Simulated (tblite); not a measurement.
# C42H26O2: the cost of one run

Computed with tblite 0.8.0 and PySCF 2.14.0 and routines of our own; the level stands in each step. Atoms count from 0.

### 1 The system as given

70 atoms, charge 0, multiplicity 1; geometry from: force field, distance geometry or constructed start.

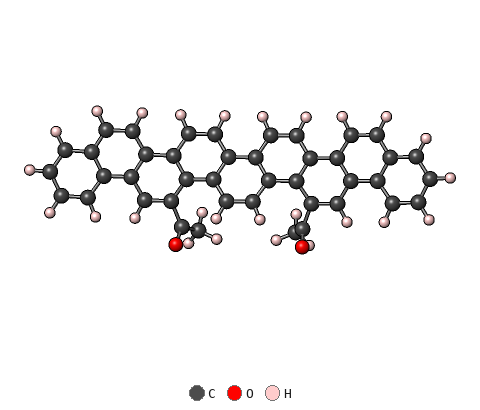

The starting geometry (carbon dark grey, oxygen red, hydrogen pink).

### 2 Geometry optimisation with GFN2-xTB

The job: settings as JSON, then the geometry in Å.

```
{"job": {"kind": "relax", "xc": "GFN2-xTB", "basis": "xTB"}, "charge": 0, "multiplicity": 1}
C      2.530300    -0.604200     3.224300
C      3.164900     0.608500     2.586500
O      3.313800     1.667100     3.190600
C      3.721000     0.457700     1.221400
C      5.122300     0.513200     1.202200
C      5.862600     0.182300     0.057600
C      7.311100     0.268300     0.029200
C      8.122400     0.732500     1.107900
C      9.517300     0.784900     1.028500
C     10.155700     0.382900    -0.127600
C      9.402300    -0.073000    -1.207700
C      7.998600    -0.133100    -1.134700
C      7.277600    -0.586200    -2.226800
C      5.889900    -0.652600    -2.196500
C      5.126100    -0.269800    -1.061700
C      3.672100    -0.330900    -1.020300
C      2.926900    -0.847100    -2.096700
C      1.529900    -0.901800    -2.102300
C      0.750500    -0.362300    -1.063200
C     -0.702600    -0.361700    -1.094500
C     -1.443400    -0.891400    -2.163700
C     -2.836400    -0.841400    -2.221900
C     -3.623700    -0.319300    -1.177100
C     -5.082700    -0.268600    -1.282900
C     -5.788800    -0.637100    -2.444100
C     -7.185600    -0.572600    -2.540400
C     -7.944600    -0.112200    -1.478200
C     -9.344600    -0.051700    -1.607500
C    -10.142100     0.405100    -0.567700
C     -9.547200     0.806900     0.622500
C     -8.153800     0.747000     0.755400
C     -7.307000     0.282800    -0.281500
C     -5.863700     0.195000    -0.193800
C     -5.166900     0.523400     0.981200
C     -3.768900     0.462500     1.063200
C     -3.274800     0.614100     2.452100
C     -2.663600    -0.597800     3.109900
O     -3.438200     1.678000     3.042400
C     -2.932700     0.123200    -0.031300
C     -1.472400     0.209200    -0.048800
C     -0.718300     0.903500     0.911900
C      0.686300     0.898800     0.941900
C      1.473600     0.203900     0.009500
C      2.935200     0.120600     0.093200
H      2.456500    -1.437200     2.527500
H      3.128800    -0.915900     4.076900
H      1.519800    -0.346100     3.561100
H      5.622100     0.811000     2.121800
H      7.674700     1.069800     2.037500
H     10.092300     1.151500     1.878100
H     11.240900     0.418800    -0.195200
H      9.930800    -0.380200    -2.110500
H      7.791700    -0.893800    -3.142400
H      5.407200    -1.004400    -3.107100
H      3.411100    -1.262300    -2.977200
H      1.076900    -1.344600    -2.979300
H     -0.944600    -1.350900    -3.025700
H     -3.279000    -1.246600    -3.123600
H     -5.274100    -0.992100    -3.330000
H     -7.652600    -0.875000    -3.475600
H     -9.829000    -0.359900    -2.533300
H    -11.218200     0.449000    -0.683100
H    -10.157600     1.172200     1.441600
H     -7.751500     1.088500     1.706800
H     -5.700900     0.823000     1.878100
H     -3.309600    -0.910100     3.943000
H     -2.567000    -1.431300     2.415300
H     -1.667000    -0.345500     3.498500
H     -1.202900     1.533200     1.646300
H      1.127200     1.532800     1.707200
```

Started as:

```
$ OMP_NUM_THREADS=4 python large_run.py task.json out
```

One launch serves the whole session: the jobs run in the order shown.

**Question.** How long does this first job take on 4 threads of Arm Neoverse V2, shared host, and how much memory does it need?

About 4.9 s, with a peak of 0.19 GiB.
